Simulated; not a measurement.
# Single-point calculation, with input and output: As4

The run: single-point calculation of As4, SMILES [As]12[As]3[As]1[As]23. Method and program: UKS revPBE0-d3bj/cc-pVQZ.

The geometry comes from this level: PBE0-D4/def2-TZVP.

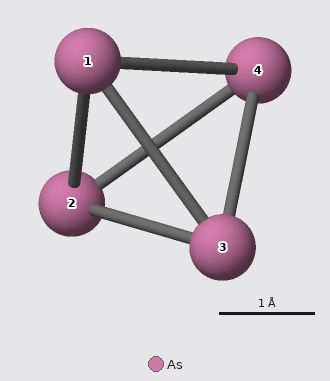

The input geometry (ball-and-stick view, seen at a tilt; atoms are numbered from 1 in the order of the input).

Input file:
```yaml
crystal:
  periodic: [true, true, true]
  atoms:
    - {symbol: As, position_ang: [0.408242, -1.037622, 0.980154]}
    - {symbol: As, position_ang: [-0.244983, 1.281232, 0.708840]}
    - {symbol: As, position_ang: [-1.243243, -0.430683, -0.687664]}
    - {symbol: As, position_ang: [1.079985, 0.187074, -1.001329]}
basis:
  gaussian: {orbitals: cc-pVQZ, fitting: {mean_field: def2-universal-jkfit}}
magnetization: {spin_polarized: true, initial_magnetization: 0}
hamiltonian: {xc: {name: revPBE0}, dispersion: d3bj}
```

Run on 4 threads of Arm Neoverse V1, 23 GiB of memory available, shared host.

Launch command:
```bash
dft run in.yaml --threads 4 --pin off --events-out ev --progress --plain --max-ram 10444MiB
```

The program's output:
```
Error: YAML parse error: error: line 2 column 3: crystal: missing field `lattice` (a structure is typed as `lattice` and `atoms`, a molecule's as `atoms` in Å alone, or read from a run's directory, `checkpoint`)
 --> <input>:2:3
  |
1 | crystal:
2 |   periodic: [true, true, true]
  |   ^ crystal: missing field `lattice` (a structure is typed as `lattice` and `atoms`, a molecule's as `atoms` in Å alone, or read from a run's directory, `checkpoint`)
3 |   atoms:
4 |     - {symbol: As, position_ang: [0.408242, -1.037622, 0.980154]}
  |
```

Outcome:

| quantity | value |
| --- | --- |
| outcome | refused by the program |

What went wrong:

A setting was made wrong on purpose: periodic. The program refused the input: “YAML parse error: error: line 2 column 3: crystal: missing field `lattice` (a structure is typed as `lattice` and `atoms`, a molecule's as `atoms` in Å alone, or read from a run's directory, `checkpoint`) --> <input>:2:3 | 1 | crystal: 2 | periodic: [true, true, true] | ^ crystal: missing field `lattice` (a structure …”

The run behind this (4 atoms in its input) lasted 0.05 s of wall time on 4 threads of Arm Neoverse V1. The machine was shared, so the time is rough. The program was a development build.
